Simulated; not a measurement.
**Frequency calculation of CH$_{5}$InO$_{2}$**

The run: frequency calculation of CH$_{5}$InO$_{2}$, SMILES [CH3][In]([OH])[OH]. Method and program: PBE/def2-SVP, RKS, core potentials def2-SVP.

The geometry was optimised with PBE/def2-SVP. Figures and captions count atoms from 1; the log counts them from 0 in places.

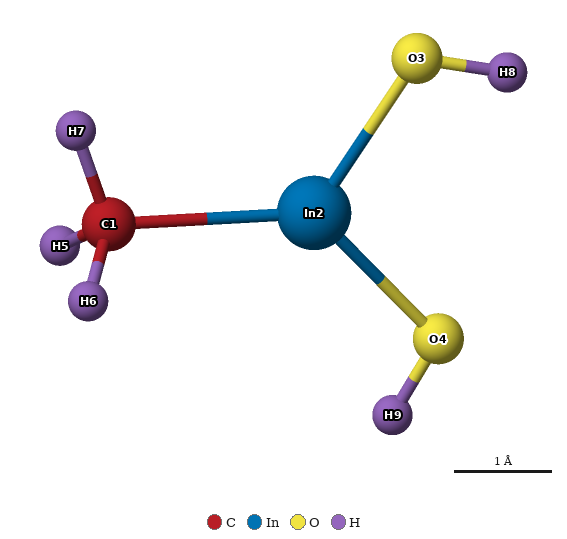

The structure as given in the input (ball-and-stick view, seen at a tilt; atoms are numbered from 1 in the order of the input). Sticks mark near contacts. Bond lengths as drawn: C–H 1.11 Å, C–In 2.16 Å, H–O 0.98 Å and In–O 2.02 to 2.03 Å.

## The input
```yaml
crystal:
  periodic: [false, false, false]
  atoms:
    - {symbol: C, position_ang: [-0.085734, 0.928748, -1.382451]}
    - {symbol: In, position_ang: [0.096308, -0.328560, 0.367644]}
    - {symbol: O, position_ang: [1.467702, -1.813848, 0.463267]}
    - {symbol: O, position_ang: [-0.928529, -0.325005, 2.124742]}
    - {symbol: H, position_ang: [-1.134981, 0.934361, -1.731952]}
    - {symbol: H, position_ang: [0.226205, 1.958332, -1.124536]}
    - {symbol: H, position_ang: [0.575216, 0.520800, -2.169084]}
    - {symbol: H, position_ang: [1.388464, -2.254600, 1.331821]}
    - {symbol: H, position_ang: [-1.604551, 0.379672, 2.120548]}
basis:
  gaussian:
    orbitals: def2-SVP
hamiltonian:
  xc: {name: PBE}
phonons:
  temperatures: {t_min: 298.15, t_max: 298.15, t_step: 1}
```

Run as:
```bash
dft run input.yaml --threads 1 --pin off --max-ram 3480MiB --events-out events.jsonl --progress --plain --runs-dir runs
```

## The program's output
```
Functional definition: PBE
  name "PBE"
  parameter kappa = 0.804
  parameter beta = 0.06672455060314922
  exchange = pbe_x(kappa = kappa, mu = beta*pi^2/3)
  correlation = pbe_c(beta = beta)
1050 factors; their error is unknown
mean field evaluation 1: about -10356.9211 eV, gradient 9.8e1 eV
mean field evaluation 2: about -10250.5009 eV, gradient 2.2e2 eV
mean field evaluation 4: about -10375.7285 eV, gradient 2.2e1 eV
mean field evaluation 8: about -10377.0204 eV, gradient 1.8e-1 eV
mean field evaluation 16: about -10376.9972 eV, gradient 1.7e-4 eV
mean field -10376.99723398 eV, -381.3476145675 hartree, gradient 4.0e-5 eV, S^2 0.000000; 0 other end points of the search recorded, 0 dependent functions left out
the calculation of the forces begins
reference -10376.99728473 eV, -381.3476164325 hartree; 24, 24 occupied and 69, 69 virtual orbitals, 1050 factors
these checks for a lower state are left out or cut short: stability, starts, cluster_reference, orbital_swaps, neighbouring_geometries, increment
1050 factors; their error is unknown
mean field -10376.99708360 eV, -381.3476090411 hartree, gradient 7.6e-7 eV, S^2 0.000000; 0 other end points of the search recorded, 0 dependent functions left out
[... from here on the field's lines of each further geometry are left out, up to the last ...]
the calculation of the forces begins
reference -10376.99727888 eV, -381.3476162175 hartree; 24, 24 occupied and 69, 69 virtual orbitals, 1050 factors
these checks for a lower state are left out or cut short: stability, starts, cluster_reference, orbital_swaps, neighbouring_geometries, increment
1050 factors; their error is unknown
mean field -10376.99722833 eV, -381.3476143598 hartree, gradient 2.2e-6 eV, S^2 0.000000; 0 other end points of the search recorded, 0 dependent functions left out
the calculation of the forces begins
reference -10376.99727908 eV, -381.3476162248 hartree; 24, 24 occupied and 69, 69 virtual orbitals, 1050 factors
Total energy: -10376.99728473 eV, -381.3476164325 hartree
Atom 0 at    -0.085734     0.928748    -1.382451 Å, force     0.000895    -0.000236    -0.000400 eV/Å
Atom 1 at     0.096308    -0.328560     0.367644 Å, force    -0.000961     0.000161     0.001567 eV/Å
Atom 2 at     1.467702    -1.813848     0.463267 Å, force    -0.000671     0.000140    -0.000716 eV/Å
Atom 3 at    -0.928529    -0.325005     2.124742 Å, force     0.001039    -0.000560    -0.000822 eV/Å
Atom 4 at    -1.134981     0.934361    -1.731952 Å, force    -0.000526    -0.000689     0.000566 eV/Å
Atom 5 at     0.226205     1.958332    -1.124536 Å, force     0.000146     0.000396     0.000450 eV/Å
Atom 6 at     0.575216     0.520800    -2.169084 Å, force     0.000350     0.000406    -0.001299 eV/Å
Atom 7 at     1.388464    -2.254600     1.331821 Å, force     0.000090     0.000136     0.000696 eV/Å
Atom 8 at    -1.604551     0.379672     2.120548 Å, force    -0.000362     0.000245    -0.000042 eV/Å
Dipole moment:    -0.296272     0.445130    -0.220934 e Å
Vibrations: 8.71 99.08 121.03 135.69 260.05 331.37 476.83 564.42 576.78 697.84 706.99 783.57 815.13 1127.96 1378.50 1383.39 2998.30 3115.82 3123.96 3704.85 3710.22 cm⁻¹, zero-point energy 1.619264 eV
```

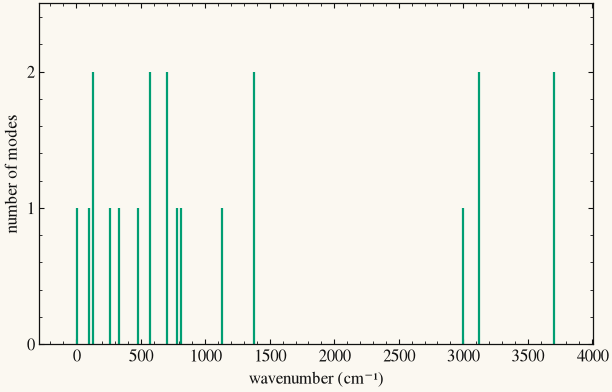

Harmonic vibrational wavenumbers from the force constants; neighbouring modes closer than 17 cm⁻¹ are counted in one stick. 21 modes from 9 to 3710 cm⁻¹, none imaginary.

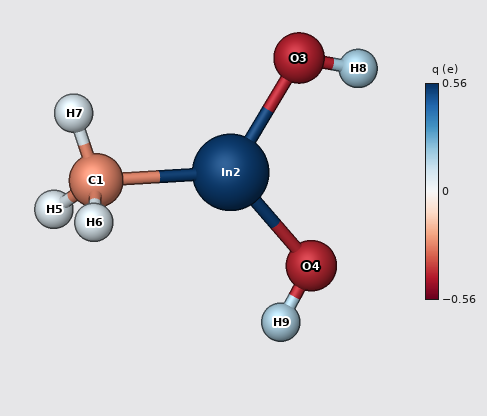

Mulliken charges, as the colour of each atom (ball-and-stick view, seen at a tilt; atoms are numbered from 1 in the order of the input). By element: C −0.27, In +0.53, O −0.43 to −0.42 and H +0.07 to +0.18 e.

## Results in brief

```tsv
quantity	value
outcome	converged
total energy	−381.347616 hartree
basis functions	93
largest force	0.002 eV/Å
zero-point energy	0.059507 hartree
dipole moment	2.78 D
wavenumbers, lowest and highest	9 and 3710 cm⁻¹
hardware	1 thread of Arm Neoverse V1, 112 GiB of memory available, shared host
wall time	1.7 min
peak memory	0.12 GiB
```
